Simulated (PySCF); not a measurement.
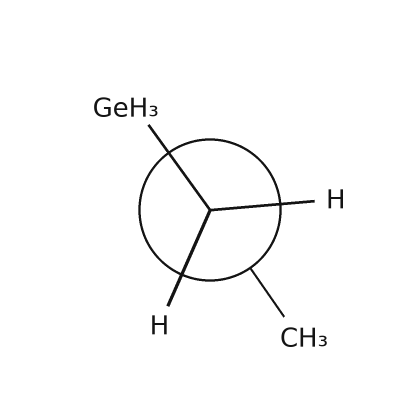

A Newman projection along the Si–O bond, silicon in front; angles are drawn as computed, but eclipsed bonds slightly apart. The geometry was computed by an optimisation with PBE0-D3(BJ)/def2-SVP. No frequency run is at hand to confirm it as a minimum.

Which molecule is it?

Answer. CH8GeOSi, CO[SiH2][GeH3]

What is the torsion angle from the front GeH3 to the back CH3? The sign is positive where the front bond must turn clockwise to cover the back bond.

Answer. −179°, antiperiplanar (anti).

Time and hardware: the PBE0-D3(BJ)/def2-SVP geometry optimisation behind this (12 atoms in its input) took 1.9 min (wall time) on one thread of Arm Neoverse V1, with a peak memory of 0.49 GiB. The host was shared, so the time is rough.
